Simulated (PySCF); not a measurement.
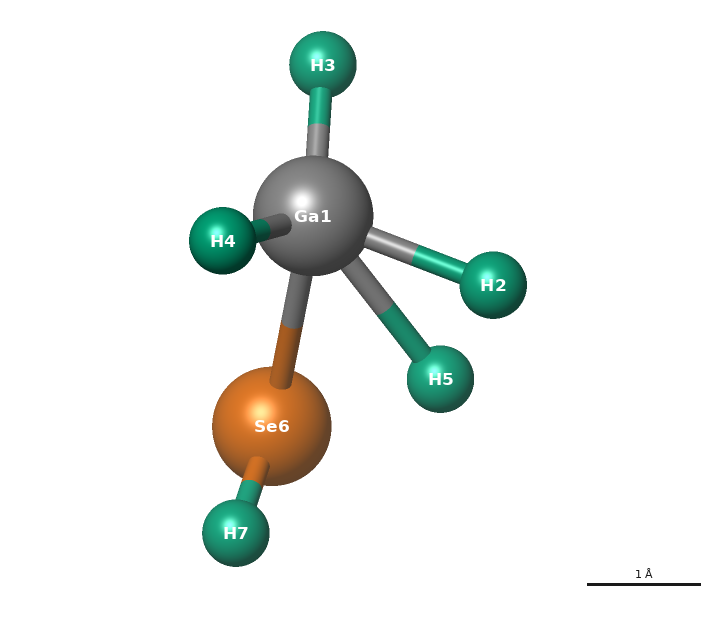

Simulated data, not a measurement (program: PySCF).

Orthographic view with a scale bar. Geometry: start.

Write Cartesian coordinates in Å in the frame of the picture: x to the right, y up, z towards the viewer, origin at the mean of the atomic positions.

```xyz
7
GaH5Se
Ga  -0.14   0.81   0.29
H    1.47   0.19   0.51
H   -0.05   2.15  -0.45
H   -0.94   0.59   1.59
H    1.00  -0.65  -0.38
Se  -0.51  -1.07  -1.31
H   -0.83  -2.02  -0.26
```

Run time: the PBE0-D4/def2-SVP run behind this (7 atoms in its input) took 1.8 min on 4 threads of Intel Xeon at 2.5 GHz. The host was shared, so the time is rough.
